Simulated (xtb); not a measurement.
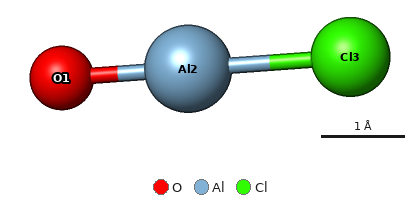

The input geometry (ball-and-stick view, seen at a tilt; atoms are numbered from 1 in the order of the input). Sticks mark near contacts. Bond lengths as drawn: Al–Cl 2.01 Å and Al–O 1.57 Å.

Run report: AlClO, geometry relaxation (part 1 of 2)

- system: AlClO
- method: GFN2-xTB, GBSA solvent thf (xtb 6.7.1)

The geometry was optimised with GFN2-xTB.

Input file (start.xyz)
```
3
start
O      0.107470     1.694260     0.245960
Al     0.009340     0.147220     0.021380
Cl    -0.116820    -1.841490    -0.267330
```

File xcontrol
```
$chrg 0
$spin 0
$gbsa
   gbsagrid=vtight
$end
```

Command:
```bash
xtb start.xyz --gfn 2 --input xcontrol --opt --gbsa thf -P 1 > run.log
```

The program's output
```
* xtb version 6.7.1
   ID    Z sym.   atoms
    1    8 O      1
    2   13 Al     2
    3   17 Cl     3

           -------------------------------------------------
          |                Calculation Setup                |
           -------------------------------------------------

          program call               : xtb start.xyz --gfn 2 --input xcontrol --opt --gbsa thf -P 1
          coordinate file            : start.xyz
          omp threads                :                     1

########################################################################
[WARNING] Please study the warnings concerning your input carefully
-1- readin_getIntValue: could not parse 'vtight'
########################################################################

           -------------------------------------------------
          |                 G F N 2 - x T B                 |
           -------------------------------------------------

      * Hamiltonian:
        H0-scaling (s, p, d)           1.850000    2.230000    2.230000
        zeta-weighting                 0.500000
      * Dispersion:
        s8                             2.700000
        a1                             0.520000
        a2                             5.000000
        s9                             5.000000
      * Repulsion:
        kExp                           1.500000    1.000000
        rExp                           1.000000
      * Coulomb:
        alpha                          2.000000
        third order                    shell-resolved
        anisotropic                    true
        a3                             3.000000
        a5                             4.000000
        cn-shift                       1.200000
        cn-exp                         4.000000
        max-rad                        5.000000

      * Solvation model:               GBSA
        Solvent                        thf
        Parameter file                 internal GFN2-xTB/GBSA
        Dielectric constant                7.6000E+00
        Reference state                gsolv [1 M gas/solution]
        Free energy shift                  3.3994E-03 Eh       2.1331E+00 kcal/mol
        Temperature                        2.9815E+02 K
        Density                            8.8300E-01 kg/L
        Solvent mass                       7.2106E+01 g/mol
        Interaction kernel             Still
        Born radius scaling (c1)           1.5128E+00
        Born radii integrator          GBOBC
        Born offset                        6.0704E-04 a0       1.1471E-03 AA
        H-bond correction              true
        Ion screening                  false
        Surface tension                    1.0000E-05 Eh       1.5569E+01 dyn/cm
        Grid points                               230 per atom

          ...................................................
          :                      SETUP                      :
          :.................................................:
          :  # basis functions                  24          :
          :  # atomic orbitals                  22          :
          :  # shells                            8          :
          :  # electrons                        16          :
          :  max. iterations                   250          :
          :  Hamiltonian                  GFN2-xTB          :
          :  restarted?                      false          :
          :  GBSA solvation                   true          :
          :  PC potential                    false          :
          :  electronic temp.          300.0000000     K    :
          :  accuracy                    1.0000000          :
          :  -> integral cutoff          0.2500000E+02      :
          :  -> integral neglect         0.1000000E-07      :
          :  -> SCF convergence          0.1000000E-05 Eh   :
          :  -> wf. convergence          0.1000000E-03 e    :
          :  Broyden damping             0.4000000          :
          :  net charge                          0          :
          :  unpaired electrons                  0          :
          ...................................................

 iter      E             dE          RMSdq      gap      omega  full diag
   1     -9.7546216 -0.975462E+01  0.418E+01    4.66       0.0  T
   2     -9.8123594 -0.577379E-01  0.271E+01    3.90       1.0  T
   3     -9.7826256  0.297338E-01  0.707E+00    4.28       1.0  T
   4     -9.8206612 -0.380355E-01  0.156E+00    3.59       1.0  T
   5     -9.8217941 -0.113297E-02  0.112E+00    3.78       1.0  T
   6     -9.8219599 -0.165738E-03  0.299E-01    3.80       1.0  T
   7     -9.8219703 -0.104319E-04  0.678E-02    3.81       1.0  T
   8     -9.8219717 -0.138229E-05  0.273E-02    3.81       2.1  T
   9     -9.8219715  0.151647E-06  0.187E-02    3.80       3.1  T
  10     -9.8219715  0.481428E-07  0.291E-02    3.81       2.0  T
  11     -9.8219720 -0.497624E-06  0.890E-03    3.80       6.5  T
  12     -9.8219721 -0.163602E-06  0.560E-04    3.81     103.2  T
  13     -9.8219721  0.730909E-09  0.786E-04    3.81      73.4  T

   *** convergence criteria satisfied after 13 iterations ***

         #    Occupation            Energy/Eh            Energy/eV
      -------------------------------------------------------------
         1        2.0000           -1.0783856             -29.3444
         2        2.0000           -0.6386256             -17.3779
         3        2.0000           -0.5288326             -14.3903
         4        2.0000           -0.4909596             -13.3597
         5        2.0000           -0.4909596             -13.3597
         6        2.0000           -0.4544897             -12.3673
         7        2.0000           -0.4458240             -12.1315
         8        2.0000           -0.4458240             -12.1315 (HOMO)
         9                         -0.3059257              -8.3247 (LUMO)
        10                         -0.1691397              -4.6025
        11                         -0.1691397              -4.6025
        12                         -0.1479258              -4.0253
        13                         -0.1479258              -4.0253
       ...                                ...                  ...
        22                          1.3672909              37.2059
      -------------------------------------------------------------
                  HL-Gap            0.1398983 Eh            3.8068 eV
             Fermi-level           -0.3758749 Eh          -10.2281 eV

 SCC (total)                   0 d,  0 h,  0 min,  0.005 sec
 SCC setup                      ...        0 min,  0.000 sec (  3.830%)
 Dispersion                     ...        0 min,  0.000 sec (  0.575%)
 classical contributions        ...        0 min,  0.000 sec (  0.227%)
 integral evaluation            ...        0 min,  0.001 sec ( 17.101%)
 iterations                     ...        0 min,  0.003 sec ( 54.893%)
 molecular gradient             ...        0 min,  0.001 sec ( 20.749%)
 printout                       ...        0 min,  0.000 sec (  2.331%)

         :::::::::::::::::::::::::::::::::::::::::::::::::::::
         ::                     SUMMARY                     ::
         :::::::::::::::::::::::::::::::::::::::::::::::::::::
         :: total energy              -9.777447571564 Eh    ::
         :: total w/o Gsasa/hb        -9.775874550342 Eh    ::
         :: gradient norm              0.011312827302 Eh/a0 ::
         :: HOMO-LUMO gap              3.806826670757 eV    ::
         ::.................................................::
         :: SCC energy                -9.821972174916 Eh    ::
         :: -> isotropic ES            0.070388270416 Eh    ::
         :: -> anisotropic ES          0.010900620628 Eh    ::
         :: -> anisotropic XC         -0.010083513633 Eh    ::
         :: -> dispersion             -0.001433622288 Eh    ::
         :: -> Gsolv                  -0.008643902458 Eh    ::
         ::    -> Gelec               -0.007070881235 Eh    ::
         ::    -> Gsasa               -0.004972386280 Eh    ::
         ::    -> Ghb                  0.000000000000 Eh    ::
         ::    -> Gshift               0.003399365057 Eh    ::
         :: repulsion energy           0.044524603352 Eh    ::
         :: add. restraining           0.000000000000 Eh    ::
         :: total charge               0.000000000000 e     ::
         :::::::::::::::::::::::::::::::::::::::::::::::::::::

      -----------------------------------------------------------
     |                   =====================                   |
     |                        A N C O P T                        |
     |                   =====================                   |
     |               Approximate Normal Coordinate               |
     |                Rational Function Optimizer                |
      -----------------------------------------------------------
      -----------------------------------------------------------
     |                   =====================                   |
     |                        A N C O P T                        |
     |                   =====================                   |
     |               Approximate Normal Coordinate               |
     |                Rational Function Optimizer                |
      -----------------------------------------------------------

          ...................................................
          :                      SETUP                      :
          :.................................................:
          :   optimization level            normal          :
          :   max. optcycles                   200          :
          :   ANC micro-cycles                  20          :
          :   degrees of freedom                 4          :
          :.................................................:
          :   RF solver                   davidson          :
          :   write xtbopt.log                true          :
          :   linear (good luck)              true          :
          :   energy convergence         0.5000000E-05 Eh   :
          :   grad. convergence          0.1000000E-02 Eh/α :
          :   maxmium RF displ.          1.0000000          :
          :   Hlow (freq-cutoff)         0.1000000E-01      :
          :   Hmax (freq-cutoff)         5.0000000          :
          :   S6 in model hess.         20.0000000          :
          ...................................................

generating ANC from exact Hessian ...
Using Lindh-Hessian (1995)
 Shifting diagonal of input Hessian by    9.9220609123264816E-003
 Lowest  eigenvalues of input Hessian
    0.000000    0.000000    0.000000    0.000000    0.000000    0.010000
    0.078395    0.261278    1.865053
 Highest eigenvalues
    0.000000    0.000000    0.010000    0.078395    0.261278    1.865053

........................................................................
.............................. CYCLE    1 ..............................
........................................................................

 iter      E             dE          RMSdq      gap      omega  full diag
   1     -9.8219721 -0.982197E+01  0.207E-04    3.81       0.0  T
   2     -9.8219721 -0.285532E-10  0.152E-04    3.81     379.6  T
   3     -9.8219721 -0.342251E-10  0.543E-05    3.81    1063.1  T
     SCC iter.                  ...        0 min,  0.001 sec
     gradient                   ...        0 min,  0.001 sec
 * total energy  :    -9.7774476 Eh     change       -0.8061374E-09 Eh
   gradient norm :     0.0113079 Eh/α   predicted     0.0000000E+00 (-100.00%)
   displ. norm   :     0.0149346 α      lambda       -0.1112400E-03
   maximum displ.:     0.0137801 α      in ANC's #3, #4, #1, ...

........................................................................
.............................. CYCLE    2 ..............................
........................................................................

 iter      E             dE          RMSdq      gap      omega  full diag
   1     -9.8223193 -0.982232E+01  0.779E-02    3.82       0.0  T
   2     -9.8223244 -0.502632E-05  0.810E-02    3.81       1.0  T
   3     -9.8223268 -0.241670E-05  0.482E-02    3.82       1.2  T
   4     -9.8223268  0.149486E-07  0.443E-02    3.81       1.3  T
   5     -9.8223270 -0.204713E-06  0.165E-02    3.81       3.5  T
   6     -9.8223272 -0.176854E-06  0.545E-03    3.81      10.6  T
   7     -9.8223272 -0.329924E-07  0.727E-04    3.81      79.4  T
   8     -9.8223272 -0.427351E-09  0.309E-04    3.81     186.8  T
     SCC iter.                  ...        0 min,  0.001 sec
     gradient                   ...        0 min,  0.001 sec
 * total energy  :    -9.7775072 Eh     change       -0.5958719E-04 Eh
   gradient norm :     0.0032830 Eh/α   predicted    -0.5563103E-04 (  -6.64%)
   displ. norm   :     0.0037139 α      lambda       -0.9080504E-05
   maximum displ.:     0.0022653 α      in ANC's #4, #3, #1, ...

........................................................................
.............................. CYCLE    3 ..............................
........................................................................

 iter      E             dE          RMSdq      gap      omega  full diag
   1     -9.8218802 -0.982188E+01  0.308E-02    3.80       0.0  T
   2     -9.8218803 -0.128106E-06  0.207E-02    3.80       2.8  T
   3     -9.8218804 -0.480475E-08  0.146E-02    3.80       3.9  T
   4     -9.8218804 -0.415004E-08  0.279E-03    3.80      20.7  T
   5     -9.8218804 -0.469476E-08  0.166E-03    3.80      34.7  T
   6     -9.8218804 -0.237680E-08  0.368E-04    3.80     157.0  T
   7     -9.8218804 -0.115898E-09  0.236E-04    3.80     244.5  T
     SCC iter.                  ...        0 min,  0.001 sec
     gradient                   ...        0 min,  0.001 sec
 * total energy  :    -9.7775132 Eh     change       -0.6031337E-05 Eh
   gradient norm :     0.0010665 Eh/α   predicted    -0.4541039E-05 ( -24.71%)
   displ. norm   :     0.0162326 α      lambda       -0.2968812E-05
   maximum displ.:     0.0157906 α      in ANC's #1, #3, #4, ...

........................................................................
.............................. CYCLE    4 ..............................
........................................................................
```

Timing: the xtb run behind this (3 atoms in its input) needed 0.07 s (wall time) on one thread of Intel Xeon at 2.7 GHz. The host was shared with other jobs, which can slow a run.
